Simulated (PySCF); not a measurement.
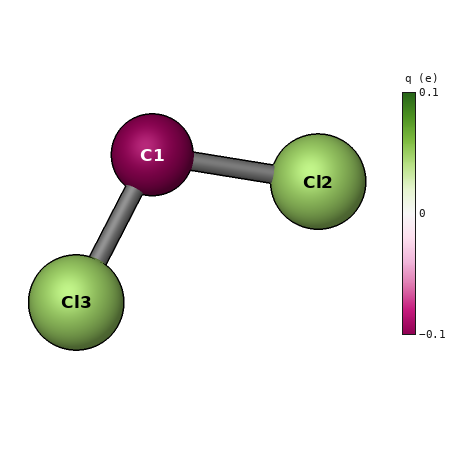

Atoms are coloured by their Mulliken charges. Computed geometry: PBE0/def2-TZVP optimisation. Method: RKS-based PBE0, C def2-TZVP, Cl def2-TZVP; non-relativistic; density fitting (PySCF 2.14.0).

List the Mulliken charges.

```csv
atom,value (e)
C1,−0.10
Cl2,0.05
Cl3,0.05
```

Mulliken values depend strongly on the basis set and can even reverse the polarity of a bond.

The PySCF run behind this (3 atoms in its input) took 11 s on 2 threads of Intel Xeon 6975P-C (Granite Rapids). The host was shared with other jobs, which can slow a run.
